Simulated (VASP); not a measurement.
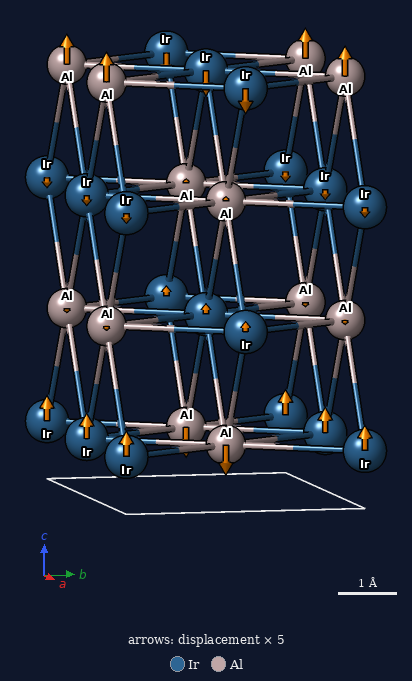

A relaxation of a slab of composition AlIr. The starting structure is drawn; orange arrows show the displacements, 5 times their true length.

The picture is a ball-and-stick view of the 2 × 1 repeat of the cell, outlined in the plane, without the vacuum, seen slightly off an axis.

The run lets the atoms move in a fixed cell.

These are results of VASP 6.6.1, Kohn-Sham DFT of a periodic cell, PBEsol, VASP PAW PBE potentials, recommended, not measurements.

The input:
```
PREC     = Accurate       # precision mode
ENCUT    = 230            # plane-wave cutoff, eV
EDIFF    = 1E-6           # SCF threshold, eV
ISMEAR   = 1              # smearing method
SIGMA    = 0.1            # smearing width, eV
LREAL    = False          # projectors in reciprocal space
LASPH    = True           # aspherical terms in the spheres
NELM     = 120            # most SCF steps
ALGO     = Normal         # electronic algorithm
ISIF     = 2              # what is computed and relaxed
LWAVE    = False          # write WAVECAR
LCHARG   = False          # write CHGCAR
LDIPOL   = True         
IDIPOL   = 3            
DIPOL    = 0.5 0.5 0.500
GGA      = PS             # functional
IBRION   = 2              # ionic algorithm
NSW      = 90             # ionic steps
EDIFFG   = -0.01          # ionic threshold
KPAR     = 2
```

Launched with:
```bash
cat potpaw_PBE.64/Ir/POTCAR potpaw_PBE.64/Al/POTCAR > POTCAR
mpirun -np 2 vasp_std > vasp.out
```

Question: Describe the change and its energy.

Answer: The largest moves relative to the layer's centre, 0.11 Å, are those of Al atoms. By element the largest moves are Al 0.11 Å, Ir 0.09 Å. The cell doesn't change. Among the contacts that change: Al–Ir 2.589 → 2.713 Å, Al–Ir 2.589 → 2.499 Å, Al–Ir 2.589 → 2.573 Å, Al–Ir 2.590 → 2.597 Å. Among the angles between lasting bonds that change: Al–Ir–Al 180.0° → 171.0°, Ir–Al–Ir 180.0° → 171.0°, Ir–Al–Ir 109.5° → 104.6°. After 9 geometry steps the energy has fallen by 0.268 eV per cell of the calculation. Largest force component: 1.2 eV/Å at the start, 0.0077 eV/Å at the end.

Run time: the PBEsol relaxation behind this (8 atoms in its input) needed 2.6 min of wall time on 2 MPI ranks of Intel Xeon Platinum 8488C (Sapphire Rapids). The host was shared, so the time is rough.
